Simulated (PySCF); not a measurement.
**C₆H₈O₂: a tour of settings**

Which settings matter for C₆H₈O₂ (`C=CC(=O)OC1CC1`), and how do bad ones show?

The runs use PySCF 2.14.0, with density-fitted response routines of our own; the level of theory stands in each step. All values are computed, except where a source is named. Atoms are numbered from 0 throughout.

### Step 1. The molecule as given

16 atoms, charge 0, multiplicity 1; geometry from: GFN2-xTB.

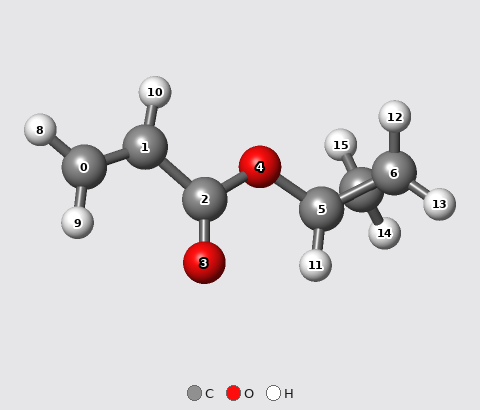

The starting geometry (carbon grey, oxygen red, hydrogen white), atoms numbered; sticks join atoms by distance.

### Step 2. TDDFT and polarisability: TPSS/6-311G**

What the job is given:

```
{"job": {"kind": "uv", "xc": "TPSS", "basis": "6-311G**", "nstates": 3, "ntriplets": 2, "tda": true, "scf": {"aux": "def2-universal-jfit", "max_cycle": 74}, "max_iter": 3}, "charge": 0, "multiplicity": 1}
C      3.480504     0.069466    -0.076101
C      2.250605     0.449065     0.236669
C      1.072713    -0.315025    -0.227341
O      1.108423    -1.305457    -0.915346
O     -0.054941     0.248662     0.228502
C     -1.280713    -0.355496    -0.113209
C     -2.439533     0.553021    -0.377362
C     -2.388389    -0.254998     0.886872
H      4.351660     0.610778     0.250488
H      3.635635    -0.811277    -0.678140
H      2.034252     1.319061     0.837832
H     -1.150545    -1.257439    -0.699208
H     -2.262577     1.614022    -0.299411
H     -3.137180     0.272774    -1.150612
H     -3.052221    -1.097824     0.998215
H     -2.175293     0.269611     1.804838
```

Level: TPSS/6-311G**.

The run is started by

```console
$ OMP_NUM_THREADS=1 python probes_run.py task.json out
```

One launch serves the whole session: the jobs run in the order shown.

Standard output:

```text
NotImplementedError: meta-GGA kernel
```

It took 17 s on 1 thread of AMD EPYC 9R45, shared host; peak memory 0.48 GiB.

Diagnosis: This response code has no terms for the kinetic-energy density, so it refuses meta-GGA functionals here. Cure: take a GGA or a hybrid, or another code.

### Step 3. Shielding tensors: WP04/pcSseg-1

Same as in step 2 but for these lines:

```diff
@@ -1,2 +1,2 @@
-{"job": {"kind": "uv", "xc": "TPSS", "basis": "6-311G**", "nstates": 3, "ntriplets": 2, "tda": true, "scf": {"aux": "def2-universal-jfit", "max_cycle": 74}, "max_iter": 3}, "charge": 0, "multiplicity": 1}
+{"job": {"kind": "nmr", "xc": "WP04", "basis": "pcSseg-1", "pop": true}, "charge": 0, "multiplicity": 1}
 C      3.480504     0.069466    -0.076101
```

Level: GIAO WP04/pcSseg-1 NMR shielding, non-relativistic, gas phase.

Standard output:

```text
coarse grid: 13648 points
cycle   1  E = -392.1424008031  dE =  1.315e+00  |g| = 1.289e+00  |ddm| = 3.663e+00
cycle   2  E = -391.3525942476  dE =  7.898e-01  |g| = 2.347e+00  |ddm| = 2.734e+00
cycle   3  E = -392.3748776448  dE = -1.022e+00  |g| = 5.822e-01  |ddm| = 2.276e+00
cycle   4  E = -392.4387074592  dE = -6.383e-02  |g| = 1.787e-01  |ddm| = 4.768e-01
cycle   5  E = -392.4431987656  dE = -4.491e-03  |g| = 7.077e-02  |ddm| = 1.341e-01
cycle   6  E = -392.4442764006  dE = -1.078e-03  |g| = 1.319e-02  |ddm| = 5.232e-02
cycle   7  E = -392.4443085130  dE = -3.211e-05  |g| = 6.110e-03  |ddm| = 1.449e-02
cycle   8  E = -392.4443173657  dE = -8.853e-06  |g| = 1.869e-03  |ddm| = 5.946e-03
final grid: 132640 points
cycle   9  E = -392.5460180747  dE = -7.006e-05  |g| = 1.196e-02  |ddm| = 3.751e-02
cycle  10  E = -392.5459716132  dE =  4.646e-05  |g| = 1.948e-02  |ddm| = 2.014e-02
cycle  11  E = -392.5460468980  dE = -7.528e-05  |g| = 3.057e-03  |ddm| = 1.330e-02
cycle  12  E = -392.5460486132  dE = -1.715e-06  |g| = 7.734e-04  |ddm| = 2.164e-03
cycle  13  E = -392.5460487034  dE = -9.020e-08  |g| = 3.455e-04  |ddm| = 7.072e-04
cycle  14  E = -392.5460487255  dE = -2.213e-08  |g| = 8.155e-05  |ddm| = 2.761e-04
cycle  15  E = -392.5460487270  dE = -1.417e-09  |g| = 2.512e-05  |ddm| = 8.586e-05
cycle  16  E = -392.5460487271  dE = -1.199e-10  |g| = 1.237e-05  |ddm| = 2.462e-05
converged SCF energy = -392.5460487271

GIAO shielding tensors (ppm)
atom      isotropic    diamagn.    paramagn.     s11        s22        s33       span
  0 C       36.790     252.153    -215.363    -86.347     34.560    162.157    248.504
  1 C       40.225     255.839    -215.613    -69.988     59.396    131.268    201.256
  2 C        1.233     251.365    -250.131    -96.305     44.427     55.577    151.882
  3 O      -64.734     406.033    -470.767   -308.210   -211.050    325.057    633.267
  4 O       99.927     406.940    -307.013    -48.468    169.043    179.206    227.674
  5 C      121.675     242.434    -120.760     62.227    108.800    193.997    131.770
  6 C      165.612     256.067     -90.455    136.240    160.856    199.739     63.499
  7 C      165.786     256.409     -90.623    136.556    160.938    199.863     63.307
  8 H       26.132      26.978      -0.846     23.447     25.927     29.024      5.577
  9 H       25.348      30.786      -5.438     22.057     24.555     29.430      7.373
 10 H       26.109      33.071      -6.961     23.846     24.018     30.464      6.617
 11 H       26.745      32.392      -5.647     20.613     28.425     31.198     10.585
 12 H       31.082      32.636      -1.554     26.240     28.706     38.300     12.060
 13 H       31.277      30.385       0.892     26.044     27.548     40.240     14.196
 14 H       31.266      30.300       0.967     26.013     27.548     40.238     14.225
 15 H       31.064      32.589      -1.525     26.195     28.697     38.300     12.105
```

Run time: 17 s. Hardware: 1 thread of AMD EPYC 9R45, shared host; peak memory 0.78 GiB.

The references, computed at this level on geometries of the same kind, shield at (ppm): ¹H TMS 32.00, ¹³C TMS 175.1, ¹⁷O H2O 319.3. Their shielding less the atom's gives the shift. The references are single molecules in the gas phase, so shifts against H2O, NH3, PH3, H3PO4 or CFCl3 are not on the usual liquid scales and can be off by tens of ppm. Atoms listed in one row are averaged.

| atoms | environment | σ (ppm) | δ (ppm) |
| --- | --- | --- | --- |
| C2 | ester carbonyl carbon | 1.2 | 173.9 |
| C0 | β carbon of a C=C–C=O unit | 36.8 | 138.3 |
| C1 | α carbon of a C=C–C=O unit | 40.2 | 134.9 |
| C5 | three-membered-ring carbon | 121.7 | 53.4 |
| C6, C7 | three-membered-ring carbon | 165.7 | 9.4 |
| H9 | hydrogen on a β carbon of a C=C–C=O unit | 25.35 | 6.65 |
| H10 | hydrogen on an α carbon of a C=C–C=O unit | 26.11 | 5.89 |
| H8 | hydrogen on a β carbon of a C=C–C=O unit | 26.13 | 5.86 |
| H11 | hydrogen on a three-membered-ring carbon | 26.75 | 5.25 |
| H12, H15 | hydrogen on a three-membered-ring carbon | 31.07 | 0.92 |
| H13, H14 | hydrogen on a three-membered-ring carbon | 31.27 | 0.73 |
| O3 | ester carbonyl oxygen | -64.7 | 384.0 |
| O4 | ester alkoxy oxygen | 99.9 | 219.4 |

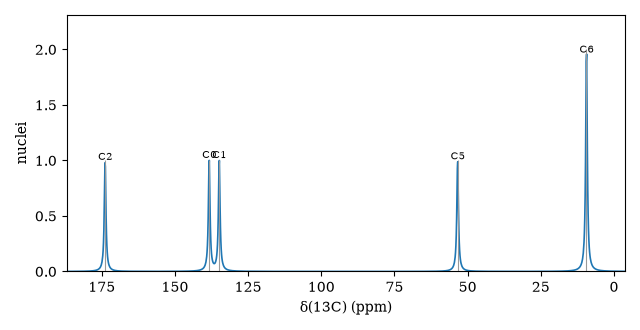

¹³C lines at the computed shifts, without couplings. Lines are broadened to a width of 0.66 ppm (Lorentzian).

Charges from the same density, by scheme (e):

| atoms | Mulliken | IAO | Hirshfeld | ESP fit |
| --- | --- | --- | --- | --- |
| C0 | 0.03 | -0.26 | -0.04 | -0.25 |
| C1 | -0.24 | -0.20 | -0.05 | -0.27 |
| C2 | 0.58 | 0.53 | 0.22 | 0.71 |
| O3 | -0.46 | -0.50 | -0.28 | -0.54 |
| O4 | -0.49 | -0.36 | -0.12 | -0.37 |
| C5 | 0.11 | 0.06 | 0.05 | 0.15 |
| C6, C7 | -0.12 | -0.30 | -0.07 | -0.28 |

Hirshfeld charges:

C0 -0.04; C1 -0.05; C2 0.22; O3 -0.28; O4 -0.12; C5 0.05; C6 -0.07; C7 -0.07; H8 0.05; H9 0.05; H10 0.04; H11 0.04; H12 0.04; H13 0.04; H14 0.04; H15 0.04

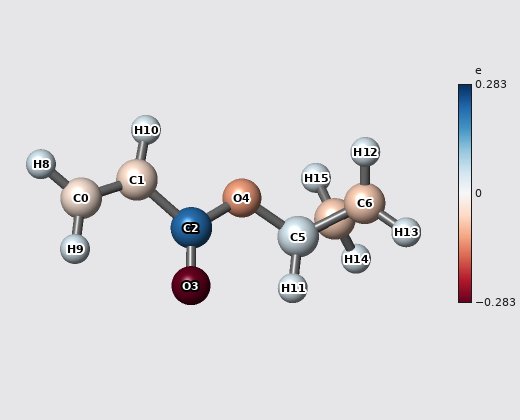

Hirshfeld charges, as colours on the atoms.

Mayer bond orders: C0–C1 1.94, C1–C2 0.98, C2–O3 1.89, C2–O4 1.05, O4–C5 0.83, C5–C6 0.96, C6–C7 0.99, C7–C5 0.96.

Ring of atoms C5, C6, C7: NICS(0) -37.8, NICS(1) -7.4, NICS(1)zz -19.0 ppm (means of both faces; NICS(1) differs between them: -8.4 and -6.3). The ring holds saturated atoms, so no π current runs round it: these values come from its σ bonds, any local π bonds and neighbouring rings, and say nothing of aromaticity.

The two faces differ (NICS(1)zz -22.1 and -16.0 ppm, in the same order).

In rings of three or four atoms NICS is ruled by the nearby σ bonds, so it says little on aromaticity.

The fields below are evaluated on a grid from the run's orbitals.

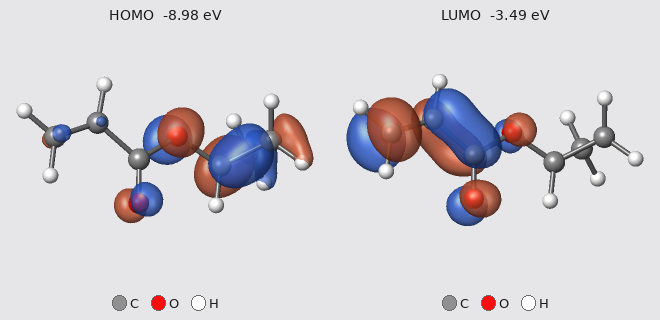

Frontier orbitals at WP04/pcSseg-1; each surface holds 70 % of the orbital's density, blue and red mark the sign.

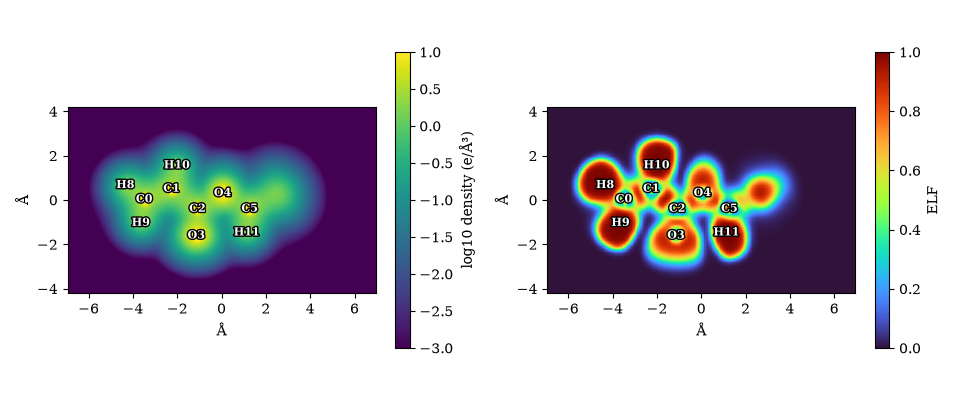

Density (left) and ELF (right) in a plane through or near 10 of the atoms.

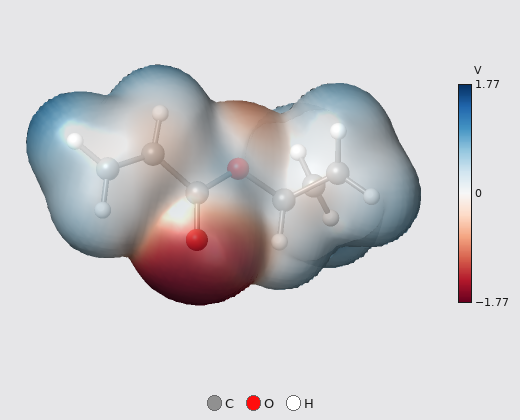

The potential that a unit positive charge feels on the 0.002 e/bohr³ surface, from -1.77 V near O3 to 0.98 V near H8.

### Step 4. Excited states and response: PBE0/def2-SVPD

Same as in step 3 but for these lines:

```diff
@@ -1,2 +1,2 @@
-{"job": {"kind": "nmr", "xc": "WP04", "basis": "pcSseg-1", "pop": true}, "charge": 0, "multiplicity": 1}
+{"job": {"kind": "uv", "xc": "PBE0", "basis": "def2-SVPD", "nstates": 3, "ntriplets": 2, "tda": false}, "charge": 0, "multiplicity": 1}
 C      3.480504     0.069466    -0.076101
```

With the program's defaults for keys left out, this is: TDDFT PBE0/def2-SVPD, vertical, gas phase, core orbitals frozen in the response.

Standard output:

```text
coarse grid: 13648 points
cycle   1  E = -382.9447296867  dE =  1.351e+00  |g| = 8.484e-01  |ddm| = 6.257e+00
cycle   2  E = -382.6171227754  dE =  3.276e-01  |g| = 1.562e+00  |ddm| = 3.907e+00
cycle   3  E = -383.0742350549  dE = -4.571e-01  |g| = 2.770e-01  |ddm| = 2.991e+00
cycle   4  E = -383.0888267878  dE = -1.459e-02  |g| = 7.920e-02  |ddm| = 3.963e-01
cycle   5  E = -383.0898292560  dE = -1.002e-03  |g| = 2.640e-02  |ddm| = 1.040e-01
cycle   6  E = -383.0899891300  dE = -1.599e-04  |g| = 4.631e-03  |ddm| = 4.458e-02
cycle   7  E = -383.0899936806  dE = -4.551e-06  |g| = 1.557e-03  |ddm| = 1.080e-02
final grid: 132640 points
cycle   8  E = -383.1574677644  dE = -2.988e-05  |g| = 1.264e-02  |ddm| = 1.645e-01
cycle   9  E = -383.1574243559  dE =  4.341e-05  |g| = 1.954e-02  |ddm| = 4.416e-02
cycle  10  E = -383.1575001979  dE = -7.584e-05  |g| = 2.089e-03  |ddm| = 2.729e-02
cycle  11  E = -383.1575010236  dE = -8.257e-07  |g| = 4.581e-04  |ddm| = 2.849e-03
cycle  12  E = -383.1575010595  dE = -3.584e-08  |g| = 1.736e-04  |ddm| = 8.358e-04
cycle  13  E = -383.1575010659  dE = -6.457e-09  |g| = 3.745e-05  |ddm| = 2.989e-04
cycle  14  E = -383.1575010662  dE = -3.066e-10  |g| = 1.276e-05  |ddm| = 7.478e-05
converged SCF energy = -383.1575010662

Static polarisability (au): isotropic 79.429, principal 59.049 68.134 111.105

Singlet excitations
state   eV       nm        f      main configurations
  1   4.9283    251.6   0.00006   H-1->L 0.97
  2   5.6614    219.0   0.18061   H->L 0.97
  3   6.4356    192.7   0.35347   H-2->L 0.93

Triplet excitations (Tamm-Dancoff, eV): 3.8652 4.5381
```

Wall time 19 s (1 thread of AMD EPYC 9R45, shared host); peak memory 0.92 GiB.

The orbitals next to the gap, with their largest atomic shares:

| orbital | eV | atoms |
| --- | --- | --- |
| HOMO−3 | -8.93 | C7 31 %, C6 31 %, C5 15 % |
| HOMO−2 | -8.33 | C1 33 %, C0 32 %, O3 18 % |
| HOMO−1 | -8.17 | O3 67 %, C2 9 %, O4 8 % |
| HOMO | -7.88 | O4 27 %, C5 22 %, C6 14 % |
| LUMO | -1.42 | C0 30 %, C1 21 %, C2 17 % |
| LUMO+1 | 0.92 | C6 12 %, C7 12 %, C2 8 % |
| LUMO+2 | 1.24 | C0 23 %, H8 14 %, C1 9 % |

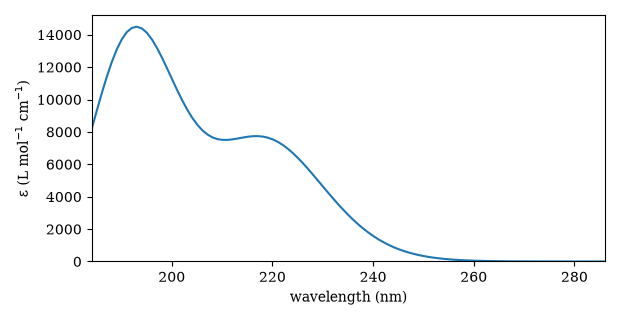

Absorption spectrum: each of the 3 states is a Gaussian band of 0.4 eV half-width at 1/e. Beyond the last state computed it falls off for lack of states.

Ground-state properties from the same run:

| property | computed |
| --- | --- |
| dipole moment (D) | 1.88 |
| polarisability (Å³) | 11.77 |
| HOMO–LUMO gap (eV) | 6.46 |
| −ε(HOMO) (eV) | 7.88 |

(Continued in part 2 of 2.)
